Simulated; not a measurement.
# TaSnI: what a guessed cell relaxes into

Where does this trial cell of TaSnI go when cell and atoms are let free?

Computed with an electronic-structure code (DFT PBE, scalar-relativistic, plane waves, PAW, unless a step's input says otherwise).

### Step 1. The structure to begin with

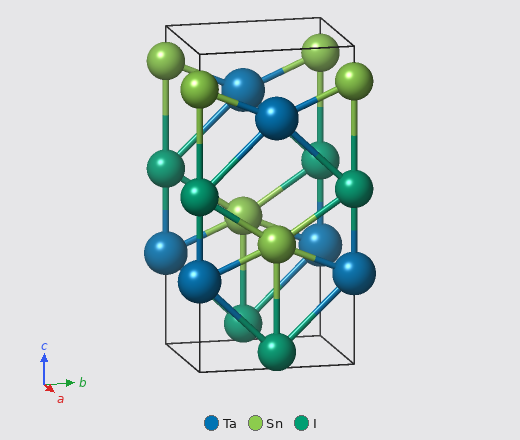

Start, viewed slightly off an axis; tantalum blue, tin green, iodine teal. Atoms on the faces are drawn again on the opposite ones. The cell drawn here is the conventional one.

Coordinates:

```cif
data_structure
_symmetry_space_group_name_H-M 'Amm2'
_symmetry_Int_Tables_number 38
_cell_length_a 4.2057
_cell_length_b 4.8283
_cell_length_c 9.8619
_cell_angle_alpha 90.000
_cell_angle_beta 90.000
_cell_angle_gamma 90.000
_cell_volume 200.26
loop_
_atom_site_label
_atom_site_type_symbol
_atom_site_symmetry_multiplicity
_atom_site_Wyckoff_symbol
_atom_site_fract_x
_atom_site_fract_y
_atom_site_fract_z
_atom_site_occupancy
Ta1 Ta 2 a 0.00000 0.00000 0.28537 1
Sn1 Sn 2 a 0.00000 0.50000 0.38947 1
I1 I 2 a 0.00000 0.50000 0.05119 1
```

The cell is invented: random cell by space group and Wyckoff sites (Amm2, No. 38). Lengths come from tabulated atomic sizes and are only a guess.

### Step 2. Probe: one point on a coarse mesh

File input.yaml:

```yaml
crystal:
  lattice:
    - [4.20571369, 0.0, 0.0]
    - [0.0, 2.41414272, 4.93095139]
    - [0.0, -2.41414272, 4.93095139]
  atoms:
    - { symbol: Ta, position: [0.0, 0.28537127, 0.28537127] }
    - { symbol: Sn, position: [0.0, 0.88947445, 0.88947445] }
    - { symbol: I, position: [0.0, 0.55118952, 0.55118952] }
basis:
  ecutwfc: 420
kpoints:
  mp_grid: { grid: [4, 4, 4] }
hamiltonian:
  xc: pbe
scf:
  occupations: { method: gaussian, width: 0.1 }
  lower_state_search: "off"
output:
  forces: true
  stress: true
  eigenvalues: true
```

The run is started by

```bash
dft run input.yaml --threads 1 --pin off --max-ram 2560MiB --backend cpu --events-out ev --progress --plain --runs-dir out
```

Standard output, cut to the lines that bear on the results:

```text
Warning: RAYON_NUM_THREADS=1 ignored (pool sized by the plan → 1); use --threads N
[...]
Pseudopotentials: kind: paw
Pseudopotential: Ta, paw, valence charge 13, recommended cutoff 420 eV (normal), Ta.paw
Pseudopotential: Sn, paw, valence charge 14, recommended cutoff 420 eV (normal), Sn.paw
Pseudopotential: I, paw, valence charge 17, recommended cutoff 420 eV (normal), I.paw
Functional definition: PBE
[...]
Crystal: 3 atoms, lattice volume = 100.130 Å³
Basis set: ecut = 420 eV, 1939 PW (Γ), exchange–correlation on 60×80×80 points (8 copies of the dense FFT grid, shifted against one another)
Bands: 27, of which v1, the nominal top of the filled ones, is band 22 counted from 1 (21 counted from 0)
Symmetry: 4 space group operations
[...]
SCF iter   8: F=-23464.520381 eV  HF=-23464.520381 eV  |F-HF|=9.78e-9  |Δ(HF+E_count)|=   4.32e-8  Δρ=4.41e-6  dr2=2.52e-8  ethr=2.27e-10  ⟨swp⟩=8.0  Hψ=2566  notcnv=0
[...]
SCF converged after 8 iterations
Free energy (F): -23464.520381 eV
[...]
E sigma→0 (E₀):  -23464.507165 eV
Entropy (-TS):   -0.026432 eV (-8.811 meV/atom)
Fermi energy:    8.920700 eV
[...]
--- Forces (eV/Å), atoms counted from 1 ---
  atom   1  Ta     0.00000000    -0.00000000    -2.85594943
  atom   2  Sn    -0.00000000    -0.00000000    -0.37629160
  atom   3  I      0.00000000    -0.00000000     3.23246269
[...]
--- Stress (GPa, compression-positive) ---
       -6.621400      -0.000000      -0.000000
       -0.000000      16.060927      -0.000000
       -0.000000      -0.000000       7.287215
  P = ⅓ Tr σ = 5.5756 GPa (55.756 kbar)
--- Band table (eV; the first three rows and the last of 21) ---
[... band rows left out ...]
[...]
```

It took 6.3 s on 1 thread of Arm Neoverse V1, shared host; peak memory 0.35 GiB.

From the probe: pressure 5.6 GPa, largest force 3.23 eV/Å, gap on this mesh none (metal). A guess like this is first relaxed loosely on the coarse mesh.

(Part 1 of 3 ends here.)
